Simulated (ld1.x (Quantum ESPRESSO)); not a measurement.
# As: generating and testing a TM potential

Do these settings give a usable potential? It is generated, then checked for transferability, scattering, ghosts and hardness.

Method: ld1.x (Quantum ESPRESSO) 7.5, PBE, scalar-relativistic.

### 1 Starting point

Typed settings, in words:

```json
{
  "element": "arsenic (As, Z = 33)",
  "type": "norm-conserving Troullier–Martins (Kleinman–Bylander form)",
  "frozen core": "[Ne] 3s2",
  "valence charge": "21",
  "reference configuration": "3p6 3d10 4s2 4p3",
  "partial waves": "3p (bound): rc 0.85 bohr; 3d (bound): rc 0.75 bohr; 4s (bound): rc 1.50 bohr",
  "occupied shells without a wave": "4p",
  "local potential": "the s channel",
  "core correction": "Bessel-smoothed model core inside 0.55 bohr"
}
```

An earlier all-electron run gives the scale for the radii.

All-electron outer shells of the reference configuration (PBE, scalar-relativistic, ld1.x):

```tsv
shell	level (eV)	outermost node (bohr)	outermost maximum (bohr)
2p	-1303.65	–	0.14
3s	-190.31	0.25	0.52
3p	-133.68	0.22	0.52
3d	-40.65	–	0.47
4s	-14.49	0.73	1.61
4p	-5.19	0.78	2.00
```

### 2 The generation run

As.in

```
 &input
   title='As', zed=33., rel=1, dft='PBE', iswitch=3,
   config='[Ar] 3d10 4s2 4p3',
   nld=3, rlderiv=1.65, eminld=-12.0, emaxld=5.0, deld=0.04
 /
 &inputp
   pseudotype=2, tm=.true., lloc=0,
   nlcc=.true., new_core_ps=.true., rcore=0.55,
   file_pseudopw='As.UPF', file_wfcaegen='ae.wfc', file_wfcncgen='nc.wfc', file_beta='beta', file_chi='chi'
 /
3
3P  2  1   6.00   0.00  0.85  0.85  0.0
3D  3  2  10.00   0.00  0.75  0.75  0.0
4S  1  0   2.00   0.00  1.50  1.50  0.0
 &test
   configts(1)='3p6 3d10 4s2 4p3'
 /
```

Command:

```sh
$ ld1.x < As.in > As.out
```

What the program wrote to As.out (without the banner and most projector matrices):

```text
     Program LD1 v.7.5
     --------------------------- All-electron run ----------------------------

     As
     scalar relativistic calculation

     atomic number is 33.00
     dft =PBE   lsd =0 sic =0 latt =0  beta=0.20 tr2=1.0E-14
     Exchange-correlation= PBE
                           (   1   4   3   4   0   0   0)
     mesh =1209 r(mesh) =  99.83237 a.u. xmin = -7.00 dx = 0.01250
     1 Ry =  13.60569312 eV, c = 137.03599908

     n l     nl                  e(Ry)          e(Ha)          e(eV)
     1 0     1S 1( 2.00)      -861.3695      -430.6848    -11719.5295
     2 0     2S 1( 2.00)      -109.2749       -54.6374     -1486.7602
     2 1     2P 1( 6.00)       -95.8167       -47.9084     -1303.6530
     3 0     3S 1( 2.00)       -13.9872        -6.9936      -190.3057
     3 1     3P 1( 6.00)        -9.8251        -4.9126      -133.6776
     3 2     3D 1(10.00)        -2.9874        -1.4937       -40.6457
     4 0     4S 1( 2.00)        -1.0653        -0.5326       -14.4939
     4 1     4P 1( 3.00)        -0.3818        -0.1909        -5.1949

     final scf error:  5.2E-15 reached in  40 iterations

     Etot =   -4521.616832 Ry,   -2260.808416 Ha,  -61519.731037 eV

     Ekin =    4608.673546 Ry,    2304.336773 Ha,   62704.197967 eV
     Encl =  -10898.739009 Ry,   -5449.369505 Ha, -148284.898385 eV
     Eh   =    1935.664236 Ry,     967.832118 Ha,   26336.053587 eV
     Exc  =    -167.215605 Ry,     -83.607802 Ha,   -2275.084206 eV

     normalization and overlap integrals

     s(1S/1S) =  1.000000  <r> =   0.0455  <r2> =    0.0028  r(max) =   0.0296
     s(2S/2S) =  1.000000  <r> =   0.2028  <r2> =    0.0485  r(max) =   0.1701
     s(2P/2P) =  1.000000  <r> =   0.1772  <r2> =    0.0385  r(max) =   0.1358
     s(3S/3S) =  1.000000  <r> =   0.5983  <r2> =    0.4125  r(max) =   0.5239
     s(3P/3P) =  1.000000  <r> =   0.6172  <r2> =    0.4477  r(max) =   0.5239
     s(3D/3D) =  1.000000  <r> =   0.6783  <r2> =    0.5823  r(max) =   0.4740
     s(4S/4S) =  1.000000  <r> =   1.9394  <r2> =    4.3371  r(max) =   1.6136
     s(4P/4P) =  1.000000  <r> =   2.5548  <r2> =    7.7624  r(max) =   1.9957

     ------------------------ End of All-electron run ------------------------

     --------------------- Generating NC pseudopotential ---------------------

      Generating local pot.: lloc=0, matching radius rcloc =   1.5000

      Computing core charge for nlcc:

       r > 0.55 : true rho core
      Core charge pseudized with two Bessel functions
      Integrated core pseudo-charge :   5.80

      Wfc   3P  rcut= 0.842  Using Troullier-Martins method

      Wfc   3D  rcut= 0.743  Using Troullier-Martins method

     ------------------- End of pseudopotential generation -------------------

     [... the all-electron block is printed once more ...]


     Computing logarithmic derivative in   1.64421

       Warning: n=2, l=1 expected 0 nodes, found 1
       Setting wfc to zero for this iteration
       (This warning will only be printed once per wavefunction)

       Warning: n=3, l=2 expected 0 nodes, found 1
       Setting wfc to zero for this iteration
       (This warning will only be printed once per wavefunction)

     Computing logarithmic derivative in   1.64421
     Computing the partial wave expansion
       no projector for channel:   0
     R is outside the sphere for l=    1 j= 0.00
     R is outside the sphere for l=    2 j= 0.00

     ---------------------- Testing the pseudopotential ----------------------

     As
     scalar relativistic calculation

     atomic number is 33.00   valence charge is 21.00
     dft =PBE   lsd =0 sic =0 latt =0  beta=0.20 tr2=1.0E-14
     mesh =1209 r(mesh) =  99.83237 xmin = -7.00 dx = 0.01250

     n l     nl             e AE (Ry)        e PS (Ry)    De AE-PS (Ry)
     2 1     3P   1( 6.00)       -9.82512       -9.82524        0.00011
     3 2     3D   1(10.00)       -2.98741       -2.98745        0.00005
     1 0     4S   1( 2.00)       -1.06528       -1.06529        0.00001
     3 1     4P   1( 3.00)       -0.38182       -0.22812       -0.15370  !

     eps = 7.4E-15  iter = 27

     Etot =   -4521.616832 Ry,   -2260.808416 Ha,  -61519.731037 eV
     Etotps =  -524.596019 Ry,    -262.298009 Ha,   -7137.492445 eV

     Ekin =     401.815932 Ry,     200.907966 Ha,    5466.984269 eV
     Encl =    -763.394162 Ry,    -381.697081 Ha,  -10386.506702 eV
     Ehrt =     436.735885 Ry,     218.367943 Ha,    5942.094431 eV
     Ecxc =     -58.766319 Ry,     -29.383160 Ha,    -799.556502 eV
     (Ecc =      -6.906196 Ry,      -3.453098 Ha,     -93.963585 eV)
     Epseu=    -540.987355 Ry,    -270.493678 Ha,   -7360.507941 eV

     ---------------------- End of pseudopotential test ----------------------
```

Run time: 2.1 s. Hardware: 1 thread, shared host. (Generation and the later configuration tests together.)

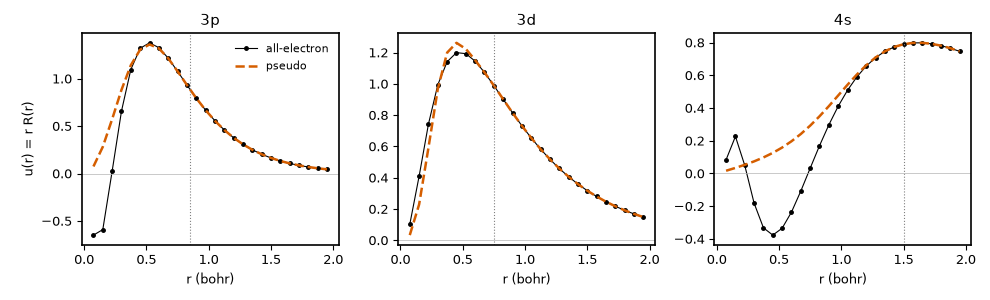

Bound waves of the atom and their pseudo partners (3p, 3d, 4s), with the matching radii dotted. The curves join 26 sampled radii, too few to resolve the innermost nodes.

### 3 Testing the new file in other configurations

As.test.in

```
 &input
   title='As', zed=33., rel=1, dft='PBE', iswitch=2,
   config='[Ar] 3d10 4s2 4p3'
 /
 &test
   file_pseudo='As.UPF', nconf=8,
   configts(1)='3p6 3d10 4s2 4p3',
   configts(2)='3p6 3d10 4s2 4p2',
   configts(3)='3p6 3d10 4s2 4p1',
   configts(4)='3p6 3d10 4s2 4p0',
   configts(5)='3p6 3d10 4s0 4p5',
   configts(6)='3p6 3d10 4s1 4p0',
   configts(7)='3p6 3d9 4s2 4p4',
   configts(8)='3p6 3d9 4s2 4p3'
 /
```

Command:

```sh
$ ld1.x < As.test.in > As.test.out
```

As.test.out, the pseudopotential blocks, each with the warnings that came before it:

```text
     Warning: n=2, l=1 expected 0 nodes, found 1
     Warning: n=3, l=2 expected 0 nodes, found 1
     ---------------------- Testing the pseudopotential ----------------------

     As
     scalar relativistic calculation

     atomic number is 33.00   valence charge is 21.00
     dft =PBE   lsd =0 sic =0 latt =0  beta=0.20 tr2=1.0E-14
     mesh =1209 r(mesh) =  99.83237 xmin = -7.00 dx = 0.01250

     n l     nl             e AE (Ry)        e PS (Ry)    De AE-PS (Ry)
     2 1     3P   1( 6.00)       -9.82512       -9.82524        0.00011
     3 2     3D   1(10.00)       -2.98741       -2.98745        0.00005
     1 0     4S   1( 2.00)       -1.06528       -1.06529        0.00001
     3 1     4P   1( 3.00)       -0.38182       -0.22812       -0.15370  !

     eps = 8.7E-15  iter = 31

     Etot =   -4521.616832 Ry,   -2260.808416 Ha,  -61519.731037 eV
     Etotps =  -524.596022 Ry,    -262.298011 Ha,   -7137.492492 eV

     Ekin =     401.815931 Ry,     200.907965 Ha,    5466.984244 eV
     Encl =    -763.394163 Ry,    -381.697081 Ha,  -10386.506710 eV
     Ehrt =     436.735886 Ry,     218.367943 Ha,    5942.094447 eV
     Ecxc =     -58.766319 Ry,     -29.383160 Ha,    -799.556504 eV
     (Ecc =      -6.906196 Ry,      -3.453098 Ha,     -93.963585 eV)
     Epseu=    -540.987357 Ry,    -270.493679 Ha,   -7360.507968 eV

     ---------------------- End of pseudopotential test ----------------------

     BEWARE! Errors in PS-KS equations
     ---------------------- Testing the pseudopotential ----------------------

     As
     scalar relativistic calculation

     atomic number is 33.00   valence charge is 21.00
     dft =PBE   lsd =0 sic =0 latt =0  beta=0.20 tr2=1.0E-14
     mesh =1209 r(mesh) =  99.83237 xmin = -7.00 dx = 0.01250

     n l     nl             e AE (Ry)        e PS (Ry)    De AE-PS (Ry)
     2 1     3P   1( 6.00)      -10.54334      -10.40226       -0.14108  !
     3 2     3D   1(10.00)       -3.70427       -3.56442       -0.13984  !
     1 0     4S   1( 2.00)       -1.71657       -1.61793       -0.09863  !
     3 1     4P   1( 2.00)       -0.98044       -0.71782       -0.26262  !

     eps = 6.6E-15  iter = 22

     Etot =   -4520.944389 Ry,   -2260.472195 Ha,  -61510.581986 eV
     Etotps =  -524.132402 Ry,    -262.066201 Ha,   -7131.184613 eV
     dEtot_ae =       0.672443 Ry
     dEtot_ps =       0.463621 Ry,   Delta E=       0.208822 Ry

     Ekin =     401.469779 Ry,     200.734890 Ha,    5462.274612 eV
     Encl =    -751.447670 Ry,    -375.723835 Ha,  -10223.966398 eV
     Ehrt =     425.100580 Ry,     212.550290 Ha,    5783.788043 eV
     Ecxc =     -58.302396 Ry,     -29.151198 Ha,    -793.244511 eV
     (Ecc =      -6.906196 Ry,      -3.453098 Ha,     -93.963585 eV)
     Epseu=    -540.952695 Ry,    -270.476347 Ha,   -7360.036358 eV

     ---------------------- End of pseudopotential test ----------------------

     ---------------------- Testing the pseudopotential ----------------------

     As
     scalar relativistic calculation

     atomic number is 33.00   valence charge is 21.00
     dft =PBE   lsd =0 sic =0 latt =0  beta=0.20 tr2=1.0E-14
     mesh =1209 r(mesh) =  99.83237 xmin = -7.00 dx = 0.01250

     n l     nl             e AE (Ry)        e PS (Ry)    De AE-PS (Ry)
     2 1     3P   1( 6.00)      -11.39456      -11.10936       -0.28520  !
     3 2     3D   1(10.00)       -4.55237       -4.27104       -0.28134  !
     1 0     4S   1( 2.00)       -2.45831       -2.27665       -0.18166  !
     3 1     4P   1( 1.00)       -1.66610       -1.30002       -0.36608  !

     eps = 5.7E-15  iter = 18

     Etot =   -4519.627442 Ry,   -2259.813721 Ha,  -61492.664003 eV
     Etotps =  -523.129811 Ry,    -261.564905 Ha,   -7117.543670 eV
     dEtot_ae =       1.989390 Ry
     dEtot_ps =       1.466211 Ry,   Delta E=       0.523179 Ry

     Ekin =     400.841759 Ry,     200.420879 Ha,    5453.729960 eV
     Encl =    -736.828202 Ry,    -368.414101 Ha,  -10025.058398 eV
     Ehrt =     411.516335 Ry,     205.758168 Ha,    5598.964975 eV
     Ecxc =     -57.721273 Ry,     -28.860636 Ha,    -785.337924 eV
     (Ecc =      -6.906196 Ry,      -3.453098 Ha,     -93.963585 eV)
     Epseu=    -540.938431 Ry,    -270.469215 Ha,   -7359.842284 eV

     ---------------------- End of pseudopotential test ----------------------

     BEWARE! Errors in PS-KS equations
     ---------------------- Testing the pseudopotential ----------------------

     As
     scalar relativistic calculation

     atomic number is 33.00   valence charge is 21.00
     dft =PBE   lsd =0 sic =0 latt =0  beta=0.20 tr2=1.0E-14
     mesh =1209 r(mesh) =  99.83237 xmin = -7.00 dx = 0.01250

     n l     nl             e AE (Ry)        e PS (Ry)    De AE-PS (Ry)
     2 1     3P   1( 6.00)      -12.35369      -11.91310       -0.44059  !
     3 2     3D   1(10.00)       -5.50623       -5.07370       -0.43252  !
     1 0     4S   1( 2.00)       -3.26556       -3.00860       -0.25696  !
     3 1     4P   1( 0.00)       -2.41608       -1.94708       -0.46900  !

     eps = 6.5E-15  iter = 12

     Etot =   -4517.591313 Ry,   -2258.795657 Ha,  -61464.961066 eV
     Etotps =  -521.510800 Ry,    -260.755400 Ha,   -7095.515906 eV
     dEtot_ae =       4.025519 Ry
     dEtot_ps =       3.085222 Ry,   Delta E=       0.940296 Ry

     Ekin =     399.953379 Ry,     199.976689 Ha,    5441.642937 eV
     Encl =    -720.221543 Ry,    -360.110771 Ha,   -9799.113290 eV
     Ehrt =     396.798315 Ry,     198.399157 Ha,    5398.716099 eV
     Ecxc =     -57.075243 Ry,     -28.537621 Ha,    -776.548235 eV
     (Ecc =      -6.906196 Ry,      -3.453098 Ha,     -93.963585 eV)
     Epseu=    -540.965708 Ry,    -270.482854 Ha,   -7360.213418 eV

     ---------------------- End of pseudopotential test ----------------------

     BEWARE! Errors in PS-KS equations
     ---------------------- Testing the pseudopotential ----------------------

     As
     scalar relativistic calculation

     atomic number is 33.00   valence charge is 21.00
     dft =PBE   lsd =0 sic =0 latt =0  beta=0.20 tr2=1.0E-14
     mesh =1209 r(mesh) =  99.83237 xmin = -7.00 dx = 0.01250

     n l     nl             e AE (Ry)        e PS (Ry)    De AE-PS (Ry)
     2 1     3P   1( 6.00)      -10.06773      -10.24721        0.17948  !
     3 2     3D   1(10.00)       -3.22368       -3.39787        0.17420  !
     1 0     4S   1( 0.00)       -1.18898       -1.27711        0.08812  !
     3 1     4P   1( 5.00)       -0.47285       -0.32642       -0.14643  !

     eps = 5.1E-15  iter = 22

     Etot =   -4520.216237 Ry,   -2260.108119 Ha,  -61500.674977 eV
     Etotps =  -522.805992 Ry,    -261.402996 Ha,   -7113.137892 eV
     dEtot_ae =       1.400595 Ry
     dEtot_ps =       1.790030 Ry,   Delta E=      -0.389436 Ry

     Ekin =     404.805611 Ry,     202.402805 Ha,    5507.660914 eV
     Encl =    -754.942084 Ry,    -377.471042 Ha,  -10271.510316 eV
     Ehrt =     429.396402 Ry,     214.698201 Ha,    5842.235679 eV
     Ecxc =     -58.505937 Ry,     -29.252969 Ha,    -796.013827 eV
     (Ecc =      -6.906196 Ry,      -3.453098 Ha,     -93.963585 eV)
     Epseu=    -543.559984 Ry,    -271.779992 Ha,   -7395.510342 eV

     ---------------------- End of pseudopotential test ----------------------

     BEWARE! Errors in PS-KS equations
     ---------------------- Testing the pseudopotential ----------------------

     As
     scalar relativistic calculation

     atomic number is 33.00   valence charge is 21.00
     dft =PBE   lsd =0 sic =0 latt =0  beta=0.20 tr2=1.0E-14
     mesh =1209 r(mesh) =  99.83237 xmin = -7.00 dx = 0.01250

     n l     nl             e AE (Ry)        e PS (Ry)    De AE-PS (Ry)
     2 1     3P   1( 6.00)      -13.51742      -13.03562       -0.48179  !
     3 2     3D   1(10.00)       -6.65894       -6.18756       -0.47139  !
     1 0     4S   1( 1.00)       -4.18762       -3.92782       -0.25980  !
     3 1     4P   1( 0.00)       -3.27438       -2.73382       -0.54056  !

     eps = 9.6E-15  iter =  9

     Etot =   -4513.868824 Ry,   -2256.934412 Ha,  -61414.314022 eV
     Etotps =  -518.046561 Ry,    -259.023281 Ha,   -7048.382537 eV
     dEtot_ae =       7.748008 Ry
     dEtot_ps =       6.549461 Ry,   Delta E=       1.198547 Ry

     Ekin =     400.543185 Ry,     200.271592 Ha,    5449.667655 eV
     Encl =    -697.225680 Ry,    -348.612840 Ha,   -9486.238633 eV
     Ehrt =     377.391091 Ry,     188.695545 Ha,    5134.667368 eV
     Ecxc =     -56.202542 Ry,     -28.101271 Ha,    -764.674534 eV
     (Ecc =      -6.906196 Ry,      -3.453098 Ha,     -93.963585 eV)
     Epseu=    -542.552616 Ry,    -271.276308 Ha,   -7381.804393 eV

     ---------------------- End of pseudopotential test ----------------------

     ---------------------- Testing the pseudopotential ----------------------

     As
     scalar relativistic calculation

     atomic number is 33.00   valence charge is 21.00
     dft =PBE   lsd =0 sic =0 latt =0  beta=0.20 tr2=1.0E-14
     mesh =1209 r(mesh) =  99.83237 xmin = -7.00 dx = 0.01250

     n l     nl             e AE (Ry)        e PS (Ry)    De AE-PS (Ry)
     2 1     3P   1( 6.00)      -10.64470      -10.92475        0.28005  !
     3 2     3D   1( 9.00)       -3.77219       -4.03738        0.26519  !
     1 0     4S   1( 2.00)       -1.23125       -1.29111        0.05986  !
     3 1     4P   1( 4.00)       -0.47511       -0.29295       -0.18216  !

     eps = 6.5E-15  iter = 31

     Etot =   -4518.669653 Ry,   -2259.334826 Ha,  -61479.632622 eV
     Etotps =  -521.351217 Ry,    -260.675608 Ha,   -7093.344664 eV
     dEtot_ae =       2.947179 Ry
     dEtot_ps =       3.244805 Ry,   Delta E=      -0.297626 Ry

     Ekin =     385.192771 Ry,     192.596386 Ha,    5240.814638 eV
     Encl =    -749.573844 Ry,    -374.786922 Ha,  -10198.471698 eV
     Ehrt =     419.032715 Ry,     209.516357 Ha,    5701.230526 eV
     Ecxc =     -57.218567 Ry,     -28.609284 Ha,    -778.498266 eV
     (Ecc =      -6.906196 Ry,      -3.453098 Ha,     -93.963585 eV)
     Epseu=    -518.784291 Ry,    -259.392146 Ha,   -7058.419864 eV

     ---------------------- End of pseudopotential test ----------------------

     ---------------------- Testing the pseudopotential ----------------------

     As
     scalar relativistic calculation

     atomic number is 33.00   valence charge is 21.00
     dft =PBE   lsd =0 sic =0 latt =0  beta=0.20 tr2=1.0E-14
     mesh =1209 r(mesh) =  99.83237 xmin = -7.00 dx = 0.01250

     n l     nl             e AE (Ry)        e PS (Ry)    De AE-PS (Ry)
     2 1     3P   1( 6.00)      -11.40410      -11.53866        0.13456  !
     3 2     3D   1( 9.00)       -4.53032       -4.65121        0.12089  !
     1 0     4S   1( 2.00)       -1.92242       -1.88082       -0.04160  !
     3 1     4P   1( 3.00)       -1.11857       -0.82247       -0.29609  !

     eps = 4.3E-15  iter = 16

     Etot =   -4517.880920 Ry,   -2258.940460 Ha,  -61468.901362 eV
     Etotps =  -520.801935 Ry,    -260.400967 Ha,   -7085.871305 eV
     dEtot_ae =       3.735912 Ry
     dEtot_ps =       3.794087 Ry,   Delta E=      -0.058175 Ry

     Ekin =     384.806007 Ry,     192.403003 Ha,    5235.552442 eV
     Encl =    -736.877103 Ry,    -368.438551 Ha,  -10025.723731 eV
     Ehrt =     406.701069 Ry,     203.350534 Ha,    5533.449931 eV
     Ecxc =     -56.698418 Ry,     -28.349209 Ha,    -771.421278 eV
     (Ecc =      -6.906196 Ry,      -3.453098 Ha,     -93.963585 eV)
     Epseu=    -518.733489 Ry,    -259.366745 Ha,   -7057.728669 eV

     ---------------------- End of pseudopotential test ----------------------
```

4 tests gave no usable energy difference (3p6 3d10 4s2 4p2; 3p6 3d10 4s2 4p0; 3p6 3d10 4s0 4p5; 3p6 3d10 4s1 4p0).

Energies count from the reference configuration 3p6 3d10 4s2 4p3; the error is all-electron less pseudo.

| valence configuration | charge | ΔE all-electron (eV) | error AE − PS (meV) |
| --- | --- | --- | --- |
| 3p6 3d10 4s2 4p1 | +2 | 27.067 | +7118 |
| 3p6 3d9 4s2 4p4 | 0 | 40.098 | -4049 |
| 3p6 3d9 4s2 4p3 | +1 | 50.830 | -792 |

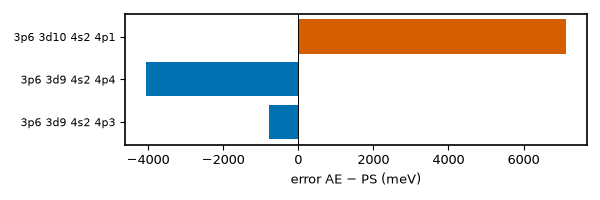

Error of the potential in each test configuration.

### 4 Does it scatter like the atom?

Taken from the files of the generation run. The phase is arctan(r·u′/u) with u = r·R, unwrapped, with energies in Ry. A pole is an energy at which the radial function vanishes at the test radius. The pseudo phase is shifted by a multiple of π to meet the all-electron one at the reference energy. Levels narrower than the energy grid can be missing from the poles. The last column is the largest difference on the grid between −1 and +1 Ry.

```tsv
channel	radius (bohr)	reference (Ry)	poles AE	poles PS	window around the reference with phases within 0.05 rad (Ry)	largest difference near zero (rad)
s	1.64	-1.07	4.74	4.16	the whole range	0.010
p	1.64	-9.83	-9.75	-9.75	below -3.2	1.101
d	1.64	-2.99	-2.75	-2.74	below -0.4	0.119
```

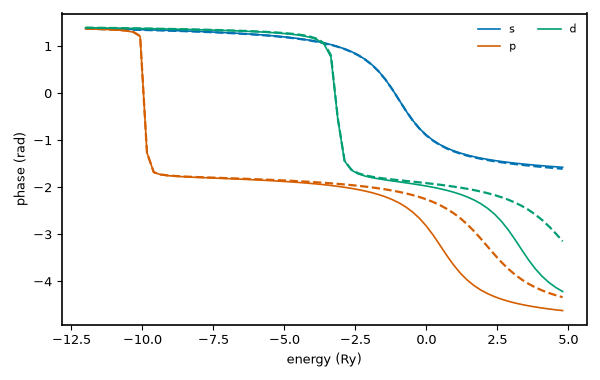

Phases by channel: all-electron solid, pseudo dashed.

### 5 Plane-wave convergence, by spherical Bessel functions

A separate test, outside the generator: the pseudo-atom's Hamiltonian at the reference potential is diagonalised in spherical Bessel functions j_l(qr) that vanish at 20 bohr, with q² up to the cutoff.

All-electron valence levels (Ry): 3p -9.8251, 4p -0.3818, 3d -2.9874, 4s -1.0653. The lowest levels of each channel (Ry) by cutoff; the last column sums, over occupied levels, occupation times the distance from the level at 400 Ry. A positive value at high cutoff is not a bound level.

| cutoff (Ry) | p #1 | p #2 | d #1 | s #1 | f #1 | Σ f·Δε (mRy) |
| --- | --- | --- | --- | --- | --- | --- |
| 8 | -1.0204 | 0.0016 | 0.0598 | -0.9750 | 0.1127 | 84163.6 |
| 25 | -4.1449 | -0.1464 | 0.0597 | -1.0582 | 0.1127 | 64805.6 |
| 50 | -8.5580 | -0.2178 | 0.0595 | -1.0650 | 0.1127 | 38097.5 |
| 100 | -9.8065 | -0.2279 | 0.0562 | -1.0653 | 0.1127 | 30541.9 |
| 180 | -9.8240 | -0.2281 | -2.0472 | -1.0653 | 0.1127 | 9402.5 |
| 400 | -9.8252 | -0.2281 | -2.9867 | -1.0653 | 0.1127 | 0.0 |

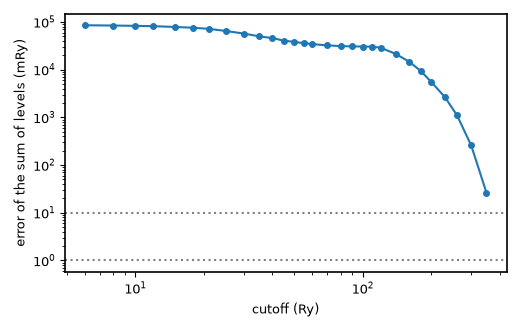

Occupation-weighted error of the valence levels against the cutoff; the dotted lines mark 10 and 1 mRy.

The sum stays within 10 mRy only somewhere over 300 Ry and within 1 mRy only somewhere over 300 Ry. The sum leaves out empty levels, which can need more. Ghost test: no level below the all-electron spectrum of its channel (p, d, s, f tested).

### 6 Outcome

| quantity | value |
| --- | --- |
| cutoffs for 10 and 1 mRy, occupied levels | over 300 Ry and over 300 Ry |
| bound ghosts | none found |
| largest miss of a reference level | 2091 meV (4p) |
| largest test error (AE − PS) | +7118 meV, for 3p6 3d10 4s2 4p1 (4 tests unsolved) |
| largest phase difference near zero energy, channels read | 1.101 rad |

In words: Already in the reference configuration the 4p level is off by 2091 meV; it has no partial wave or projector of its own. The worst unpolarised test, 3p6 3d10 4s2 4p1, is off by 7118 meV on 27.1 eV; by total energies transferability rates as poor. Of the tests 4 gave no usable energy difference, which is a warning in itself. It counts as very hard, with over 300 Ry needed at the looser tolerance. The slowest occupied level is 3d: taken alone it needs over 300 Ry to come within 1 mRy, against 200 Ry for 3p. No bound ghost shows below the valence levels. Near zero energy the largest phase difference among the channels read is 1.10 rad, in the p channel. All of this concerns the isolated atom, not yet a solid.
